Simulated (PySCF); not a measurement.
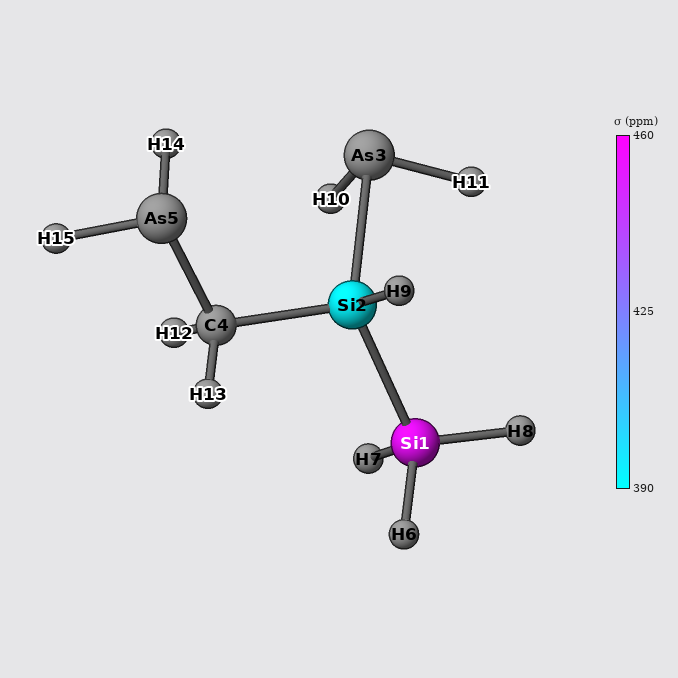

Atoms are coloured by their isotropic NMR shieldings (Si only, the others grey). Computed geometry: GFN2-xTB optimisation. No frequency run is at hand to confirm it as a minimum. Method: GIAO PBE0/pcSseg-1 NMR shielding, non-relativistic, gas phase (PySCF 2.14.0).

Give the isotropic NMR shieldings of the Si atoms atom by atom.

```tsv
atom	σ (ppm)
Si1	455.4
Si2	392.4
```

The geometry is semi-empirical. Around As, Si such bond lengths and angles can be off by a tenth of an ångström or more and by several degrees, and values that hang on the shape move with them.

Timing: the PBE0/pcSseg-1 NMR shielding run behind this (15 atoms in its input) took 69 s on one thread of Arm Neoverse N1, with a peak memory of 0.89 GiB. The host was shared, so the time is rough.
